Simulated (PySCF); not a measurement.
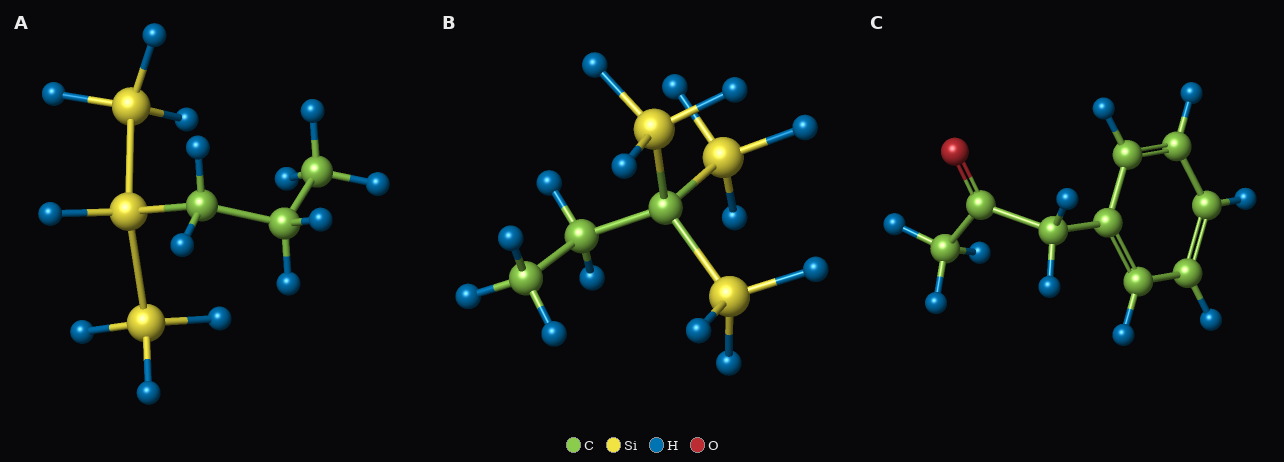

Figure made from data computed with PySCF.

Which panel belongs to which SMILES?
(1) CCC[SiH]([SiH3])[SiH3]
(2) CC(=O)Cc1ccccc1
(3) CCC([SiH3])([SiH3])[SiH3]

Answer. A is (1), B is (3), C is (2).

Timing: 3 timed runs behind this (inputs of 20 atoms) needed 54 s to 3.3 min of wall time each, on one thread (processor not recorded).
